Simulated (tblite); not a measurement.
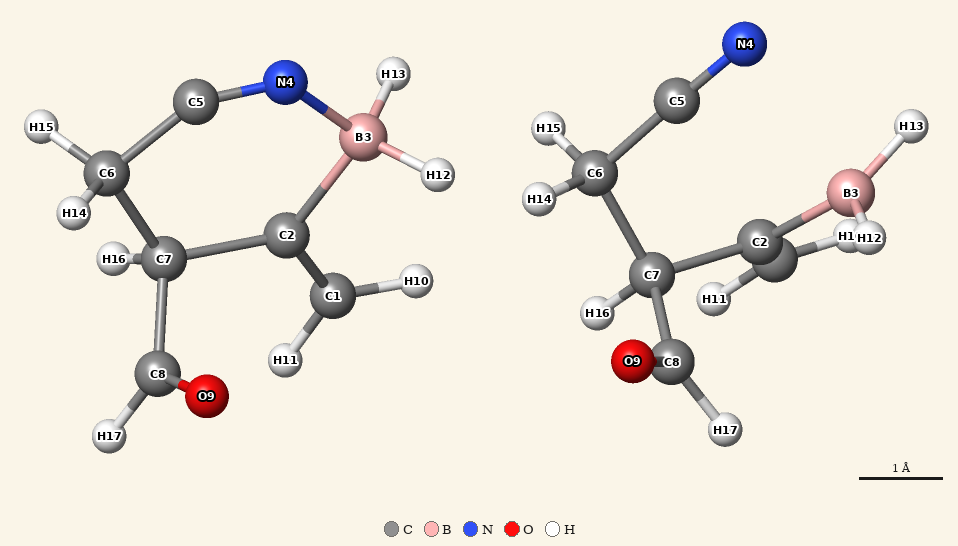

Two geometries of C6H8BNO, drawn at one scale. One is the start of a relaxation, the other its converged end. A ball-and-stick model, seen at a tilt.

Computed with GFN2-xTB geometry optimisation, gas phase in tblite. 

Which one is relaxed?

The right one is the relaxed one. H17 moves most after the best rigid fit: 1.79 Å. Largest moves by element: H 1.79 Å, O 0.97 Å, C 0.81 Å, B 0.69 Å, N 0.68 Å. Among the contacts that change: B3–N4 1.481 → 2.561 Å, B3–C5 2.352 → 2.546 Å, C2–B3 1.656 → 1.564 Å, C2–C7 1.582 → 1.518 Å. Bonds break: B3–N4 (1.48 → 2.56 Å). Among the angles between lasting bonds that change: N4–C5–C6 145.3° → 177.7°, C2–B3–H13 110.3° → 120.0°, H12–B3–H13 112.0° → 120.5°. Among other motions, groups turn about C7–C8 by about 75°, C2–C7 by about 55°, C6–C7 by about 30°. Over 171 geometry steps the energy falls by 0.578 eV. Cost: 1.9 s on 1 thread of Arm Neoverse N1, with other jobs on the host.
